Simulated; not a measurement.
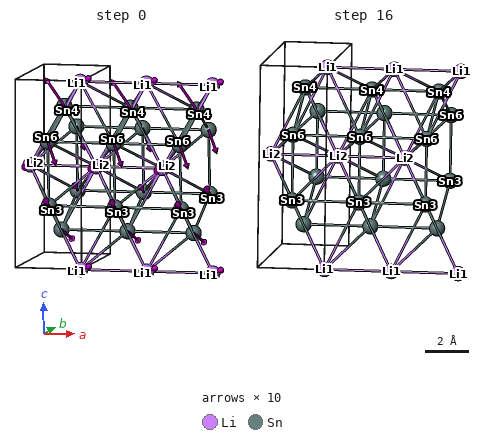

The structure of a crystal of LiSn$_{2}$ (a generated structure, set up in P1) (coarse preliminary run) before (left) and after (right) a relaxation, at one scale. The purple arrows give the displacements (the part carried along by the change of the cell is left out), 10 times their true length.

The picture is a ball-and-stick view of the cell of the calculation, repeated 3 × 1 × 1 with one cell outlined, seen slightly off an axis.

Level of theory: DFT PBE, scalar-relativistic, plane waves, PAW.

Input
```yaml
crystal:
  lattice:
    - [0.0820024614, 0.0061392332, 3.1729656429]
    - [5.1860477076, -0.0132259283, 0.1365570283]
    - [-0.0229079797, 8.9356691275, 0.0177076906]
  atoms:
    - { symbol: Li, position: [-0.0182043166, 0.0107419295, -0.0026861981] }
    - { symbol: Li, position: [0.0129058835, 0.4892497654, 0.506341007] }
    - { symbol: Sn, position: [0.5083367337, 0.0001618436, 0.3336549689] }
    - { symbol: Sn, position: [0.5280239304, 0.4950308316, 0.823528667] }
    - { symbol: Sn, position: [0.480929908, 0.4972064471, 0.1663610957] }
    - { symbol: Sn, position: [0.4880078609, 0.0076091828, 0.6728004594] }
basis:
  ecutwfc: 420
kpoints:
  mp_grid: { grid: [8, 4, 4] }
hamiltonian:
  xc: pbe
scf:
  occupations: { method: gaussian, width: 0.2 }
  lower_state_search: "off"
output:
  forces: true
  stress: true
  eigenvalues: true
relax:
  adjacent_minimum: "off"
  f_tol: 0.025
  max_steps: 60
  cell: { stress_tol: 0.25 }
```

Command:
```bash
dft run input.yaml --threads 1 --pin off --max-ram 3072MiB --backend cpu --events-out ev --progress --plain --runs-dir out
```

What changed between the two?

The run was cut off at its time limit before the relaxation converged, so the last structure is only a point on the way. After 13 accepted moves (16 points after the start) the energy has fallen by 21.9 meV per atom. The largest force component goes from 0.42 to 0.051 eV/Å. The pressure goes from 1.02 to −0.11 GPa. The line search rejected the trial steps at points 5, 9, 12 of the run. The largest move relative to the cell is that of Sn4, 0.18 Å along [−3 −2 2]. Largest moves by element: Sn 0.18 Å, Li 0.10 Å. Cell: a 3.174 → 3.229 Å (+1.7 %), b 5.188 → 4.925 Å (−5.1 %), c 8.936 → 9.526 Å (+6.6 %), α 90.3° → 80.7°, β 89.8° → 89.9°, γ 87.0° → 90.1°. Volume +1.7 %. Some distances before and after: Li1–Sn5 3.517 → 3.042 Å, Li1–Sn4 3.493 → 3.067 Å, Li2–Sn3 3.512 → 3.093 Å, Li1–Sn5 (another image) 3.392 → 3.004 Å. Among the angles between lasting bonds that change: Sn5–Sn4–Sn6 117.6° → 137.0°, Sn3–Sn5–Sn4 119.5° → 137.3°, Sn3–Sn6–Sn4 118.3° → 136.1°. The space group stays P1 (No. 1).

The PBE cell relaxation behind this (6 atoms in its input) was stopped at its time limit after 9.8 min of wall time on one thread of Arm Neoverse V2, with a peak memory of 0.54 GiB. The host was shared, so the time is rough. The program was a development build.
